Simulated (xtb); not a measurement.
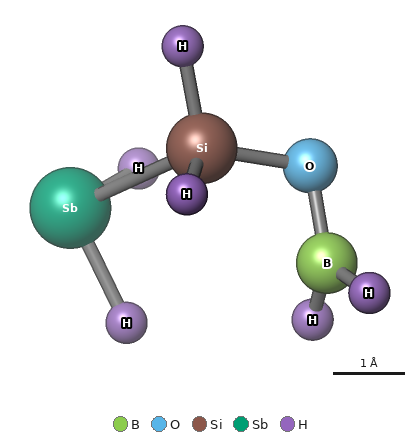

**Figure 1.** The starting structure (ball-and-stick view, seen at a tilt). Sticks mark near contacts. Bond lengths as drawn: B–H 1.21 Å, B–O 1.41 Å, H–Sb 1.74 to 1.81 Å, H–Si 1.46 to 1.48 Å, O–Si 1.69 Å and Sb–Si 2.61 Å.

**BSiSbH6O: geometry relaxation (part 1 of 5)**

- system: BSiSbH6O
- method: GFN2-xTB (xtb 6.7.1)

The geometry: force field.

### Input (struc.sdf)
```

     RDKit          3D

 10  9  0  0  0  0  0  0  0  0999 V2000
   -1.5664    0.4967   -0.0885 B   0  0  0  0  0  0  0  0  0  0  0  0
   -1.0033   -0.5950   -0.7895 O   0  0  0  0  0  0  0  0  0  0  0  0
    0.2346   -1.1351    0.2277 Si  0  0  0  0  0  4  0  0  0  0  0  0
    2.3320    0.4166    0.0725 Sb  0  0  0  0  0  3  0  0  0  0  0  0
   -1.2403    1.6342   -0.3381 H   0  0  0  0  0  0  0  0  0  0  0  0
   -2.5340    0.3839    0.6210 H   0  0  0  0  0  0  0  0  0  0  0  0
    0.7141   -2.4742   -0.1910 H   0  0  0  0  0  0  0  0  0  0  0  0
   -0.1474   -1.2158    1.6334 H   0  0  0  0  0  0  0  0  0  0  0  0
    1.2792    1.8353    0.4879 H   0  0  0  0  0  0  0  0  0  0  0  0
    2.0147    0.6021   -1.6327 H   0  0  0  0  0  0  0  0  0  0  0  0
  2  1  1  0
  3  2  1  0
  4  3  1  0
  5  1  1  0
  6  1  1  0
  7  3  1  0
  8  3  1  0
  9  4  1  0
 10  4  1  0
M  END
$$$$
```

Run on 1 thread of AMD EPYC (Zen 5), 16 GiB of memory available, shared host.

Launch command:
```bash
xtb struc.sdf --ohess --chrg 0 --json --gfn 2 | tee out.txt
```

### The program's output
```
* xtb version 6.7.1
   ID    Z sym.   atoms
    1    5 B      1
    2    8 O      2
    3   14 Si     3
    4   51 Sb     4
    5    1 H      5-10

           -------------------------------------------------
          |                Calculation Setup                |
           -------------------------------------------------

          program call               : xtb struc.sdf --ohess --chrg 0 --json --gfn 2
          coordinate file            : struc.sdf
          omp threads                :                     1

molecular fragmentation (1/2 indicates fragments):
1111121211
# atoms in fragment 1/2:     8     2
 fragment masses (1/2) :      180.69        2.02
CMA distance (Bohr)    :   5.752
constraining FC (au)   :  0.0500

           -------------------------------------------------
          |                 G F N 2 - x T B                 |
           -------------------------------------------------

      * Hamiltonian:
        H0-scaling (s, p, d)           1.850000    2.230000    2.230000
        zeta-weighting                 0.500000
      * Dispersion:
        s8                             2.700000
        a1                             0.520000
        a2                             5.000000
        s9                             5.000000
      * Repulsion:
        kExp                           1.500000    1.000000
        rExp                           1.000000
      * Coulomb:
        alpha                          2.000000
        third order                    shell-resolved
        anisotropic                    true
        a3                             3.000000
        a5                             4.000000
        cn-shift                       1.200000
        cn-exp                         4.000000
        max-rad                        5.000000

          ...................................................
          :                      SETUP                      :
          :.................................................:
          :  # basis functions                  34          :
          :  # atomic orbitals                  32          :
          :  # shells                           16          :
          :  # electrons                        24          :
          :  max. iterations                   250          :
          :  Hamiltonian                  GFN2-xTB          :
          :  restarted?                      false          :
          :  GBSA solvation                  false          :
          :  PC potential                    false          :
          :  electronic temp.          300.0000000     K    :
          :  accuracy                    1.0000000          :
          :  -> integral cutoff          0.2500000E+02      :
          :  -> integral neglect         0.1000000E-07      :
          :  -> SCF convergence          0.1000000E-05 Eh   :
          :  -> wf. convergence          0.1000000E-03 e    :
          :  Broyden damping             0.4000000          :
          :  net charge                          0          :
          :  unpaired electrons                  0          :
          ...................................................

 iter      E             dE          RMSdq      gap      omega  full diag
   1    -12.0898282 -0.120898E+02  0.113E+01    3.07       0.0  T
   2    -12.3561060 -0.266278E+00  0.754E+00    1.38       1.0  T
   3    -12.3866018 -0.304958E-01  0.444E+00    2.47       1.0  T
   4    -12.3779585  0.864329E-02  0.340E+00    2.30       1.0  T
   5    -12.3953852 -0.174267E-01  0.812E-01    2.43       1.0  T
   6    -12.3961653 -0.780091E-03  0.382E-01    2.71       1.0  T
   7    -12.3965417 -0.376383E-03  0.234E-01    2.56       1.0  T
   8    -12.3965696 -0.278917E-04  0.959E-02    2.56       1.0  T
   9    -12.3965759 -0.635329E-05  0.202E-02    2.58       1.6  T
  10    -12.3965763 -0.345350E-06  0.189E-02    2.58       1.7  T
  11    -12.3965768 -0.557896E-06  0.423E-03    2.58       7.5  T
  12    -12.3965769 -0.720712E-07  0.292E-03    2.58      10.8  T
  13    -12.3965769 -0.203571E-07  0.442E-04    2.58      71.6  T
  14    -12.3965769 -0.252715E-09  0.177E-04    2.58     178.3  T

   *** convergence criteria satisfied after 14 iterations ***

         #    Occupation            Energy/Eh            Energy/eV
      -------------------------------------------------------------
         1        2.0000           -0.7915891             -21.5402
       ...           ...                  ...                  ...
         6        2.0000           -0.4949110             -13.4672
         7        2.0000           -0.4893005             -13.3145
         8        2.0000           -0.4437562             -12.0752
         9        2.0000           -0.4233872             -11.5210
        10        2.0000           -0.4146178             -11.2823
        11        2.0000           -0.3906166             -10.6292
        12        2.0000           -0.3524966              -9.5919 (HOMO)
        13                         -0.2576473              -7.0109 (LUMO)
        14                         -0.2235968              -6.0844
        15                         -0.2137001              -5.8151
        16                         -0.1844483              -5.0191
        17                         -0.1611880              -4.3861
       ...                                ...                  ...
        32                          0.8292229              22.5643
      -------------------------------------------------------------
                  HL-Gap            0.0948493 Eh            2.5810 eV
             Fermi-level           -0.3050719 Eh           -8.3014 eV

 SCC (total)                   0 d,  0 h,  0 min,  0.004 sec
 SCC setup                      ...        0 min,  0.000 sec (  1.498%)
 Dispersion                     ...        0 min,  0.000 sec (  0.845%)
 classical contributions        ...        0 min,  0.000 sec (  0.341%)
 integral evaluation            ...        0 min,  0.001 sec ( 14.554%)
 iterations                     ...        0 min,  0.002 sec ( 55.819%)
 molecular gradient             ...        0 min,  0.001 sec ( 25.744%)
 printout                       ...        0 min,  0.000 sec (  1.056%)

         :::::::::::::::::::::::::::::::::::::::::::::::::::::
         ::                     SUMMARY                     ::
         :::::::::::::::::::::::::::::::::::::::::::::::::::::
         :: total energy             -12.340663099901 Eh    ::
         :: gradient norm              0.076278370563 Eh/a0 ::
         :: HOMO-LUMO gap              2.580980536699 eV    ::
         ::.................................................::
         :: SCC energy               -12.396569070808 Eh    ::
         :: -> isotropic ES            0.058916359116 Eh    ::
         :: -> anisotropic ES          0.002879219204 Eh    ::
         :: -> anisotropic XC          0.000412630124 Eh    ::
         :: -> dispersion             -0.007530565250 Eh    ::
         :: repulsion energy           0.055905970907 Eh    ::
         :: add. restraining           0.000000000000 Eh    ::
         :: total charge              -0.000000000000 e     ::
         :::::::::::::::::::::::::::::::::::::::::::::::::::::

      -----------------------------------------------------------
     |                   =====================                   |
     |                        A N C O P T                        |
     |                   =====================                   |
     |               Approximate Normal Coordinate               |
     |                Rational Function Optimizer                |
      -----------------------------------------------------------
      -----------------------------------------------------------
     |                   =====================                   |
     |                        A N C O P T                        |
     |                   =====================                   |
     |               Approximate Normal Coordinate               |
     |                Rational Function Optimizer                |
      -----------------------------------------------------------

          ...................................................
          :                      SETUP                      :
          :.................................................:
          :   optimization level            normal          :
          :   max. optcycles                   200          :
          :   ANC micro-cycles                  20          :
          :   degrees of freedom                24          :
          :.................................................:
          :   RF solver                   davidson          :
          :   write xtbopt.log                true          :
          :   linear?                        false          :
          :   energy convergence         0.5000000E-05 Eh   :
          :   grad. convergence          0.1000000E-02 Eh/α :
          :   maxmium RF displ.          1.0000000          :
          :   Hlow (freq-cutoff)         0.1000000E-01      :
          :   Hmax (freq-cutoff)         5.0000000          :
          :   S6 in model hess.         20.0000000          :
          ...................................................

generating ANC from exact Hessian ...
Using Lindh-Hessian (1995)
 Shifting diagonal of input Hessian by    1.0397834898852475E-002
 Lowest  eigenvalues of input Hessian
    0.010000    0.000000    0.000000    0.000000    0.000000    0.000000
    0.000000    0.010713    0.011103    0.011164    0.011530    0.012194
    0.013319    0.015922    0.018125    0.024976    0.037412    0.041947
 Highest eigenvalues
    0.369159    0.386393    0.607074    0.786653    1.192394    1.377207

........................................................................
.............................. CYCLE    1 ..............................
........................................................................

 iter      E             dE          RMSdq      gap      omega  full diag
   1    -12.3965769 -0.123966E+02  0.106E-04    2.58       0.0  T
   2    -12.3965769 -0.433467E-10  0.412E-05    2.58     766.6  T
   3    -12.3965769 -0.846967E-11  0.228E-05    2.58    1386.9  T
     SCC iter.                  ...        0 min,  0.001 sec
     gradient                   ...        0 min,  0.001 sec
 * total energy  :   -12.3406631 Eh     change       -0.1755716E-09 Eh
   gradient norm :     0.0762785 Eh/α   predicted     0.0000000E+00 (-100.00%)
   displ. norm   :     0.4361457 α      lambda       -0.2246667E-01
   maximum displ.:     0.2444233 α      in ANC's #12, #13, #15, ...

........................................................................
.............................. CYCLE    2 ..............................
........................................................................

 iter      E             dE          RMSdq      gap      omega  full diag
   1    -12.4217667 -0.124218E+02  0.177E+00    2.85       0.0  T
   2    -12.4219539 -0.187220E-03  0.113E+00    2.91       1.0  T
   3    -12.4220001 -0.461801E-04  0.278E-01    2.98       1.0  T
   4    -12.4219843  0.157942E-04  0.179E-01    2.99       1.0  T
   5    -12.4220361 -0.518229E-04  0.745E-02    3.00       1.0  T
   6    -12.4220358  0.315528E-06  0.543E-02    2.99       1.0  T
   7    -12.4220374 -0.162329E-05  0.146E-02    3.00       2.2  T
   8    -12.4220376 -0.212936E-06  0.855E-03    2.99       3.7  T
   9    -12.4220377 -0.335284E-07  0.224E-03    3.00      14.1  T
  10    -12.4220377 -0.146316E-08  0.969E-04    3.00      32.6  T
  11    -12.4220377 -0.136948E-08  0.202E-04    3.00     156.7  T
     SCC iter.                  ...        0 min,  0.001 sec
     gradient                   ...        0 min,  0.001 sec
 * total energy  :   -12.3526905 Eh     change       -0.1202743E-01 Eh
   gradient norm :     0.0608939 Eh/α   predicted    -0.1337018E-01 (  11.16%)
   displ. norm   :     0.5388070 α      lambda       -0.1860371E-01
   maximum displ.:     0.2820238 α      in ANC's #10, #11, #9, ...

........................................................................
.............................. CYCLE    3 ..............................
........................................................................

 iter      E             dE          RMSdq      gap      omega  full diag
   1    -12.4402939 -0.124403E+02  0.227E+00    3.08       0.0  T
   2    -12.4408392 -0.545290E-03  0.164E+00    3.00       1.0  T
   3    -12.4405734  0.265787E-03  0.322E-01    3.10       1.0  T
   4    -12.4407614 -0.187949E-03  0.376E-01    3.07       1.0  T
   5    -12.4409252 -0.163791E-03  0.161E-01    3.06       1.0  T
   6    -12.4409355 -0.102973E-04  0.308E-02    3.07       1.0  T
   7    -12.4409355 -0.204790E-08  0.164E-02    3.07       1.9  T
   8    -12.4409358 -0.300463E-06  0.646E-03    3.07       4.9  T
   9    -12.4409358 -0.115915E-07  0.265E-03    3.07      12.0  T
  10    -12.4409358 -0.273987E-08  0.889E-04    3.07      35.6  T
  11    -12.4409358 -0.127162E-09  0.356E-04    3.07      88.8  T
     SCC iter.                  ...        0 min,  0.001 sec
     gradient                   ...        0 min,  0.001 sec
 * total energy  :   -12.3579252 Eh     change       -0.5234678E-02 Eh
   gradient norm :     0.0461958 Eh/α   predicted    -0.1200230E-01 ( 129.28%)
   displ. norm   :     0.3909795 α      lambda       -0.1056236E-01
   maximum displ.:     0.2481135 α      in ANC's #9, #15, #8, ...

........................................................................
.............................. CYCLE    4 ..............................
........................................................................

 iter      E             dE          RMSdq      gap      omega  full diag
   1    -12.4443397 -0.124443E+02  0.133E+00    3.23       0.0  T
   2    -12.4445814 -0.241652E-03  0.874E-01    3.27       1.0  T
   3    -12.4445833 -0.194792E-05  0.201E-01    3.20       1.0  T
   4    -12.4445948 -0.114457E-04  0.153E-01    3.25       1.0  T
   5    -12.4446245 -0.297696E-04  0.680E-02    3.24       1.0  T
   6    -12.4446258 -0.126057E-05  0.504E-02    3.23       1.0  T
   7    -12.4446269 -0.107728E-05  0.136E-02    3.23       2.3  T
   8    -12.4446270 -0.144149E-06  0.585E-03    3.23       5.4  T
   9    -12.4446270 -0.133740E-08  0.394E-03    3.23       8.0  T
  10    -12.4446270 -0.595641E-08  0.562E-04    3.22      56.3  T
  11    -12.4446270 -0.125068E-09  0.201E-04    3.22     156.9  T
     SCC iter.                  ...        0 min,  0.001 sec
     gradient                   ...        0 min,  0.001 sec
 * total energy  :   -12.3629276 Eh     change       -0.5002365E-02 Eh
   gradient norm :     0.0270012 Eh/α   predicted    -0.6088489E-02 (  21.71%)
   displ. norm   :     0.4351246 α      lambda       -0.5618000E-02
   maximum displ.:     0.2135969 α      in ANC's #9, #4, #8, ...

........................................................................
.............................. CYCLE    5 ..............................
........................................................................
```

Time and hardware: the xtb run behind this (10 atoms in its input) took 0.22 s (wall time) on one thread of AMD EPYC 9R45 (Zen 5). The machine was shared, so the time is rough.
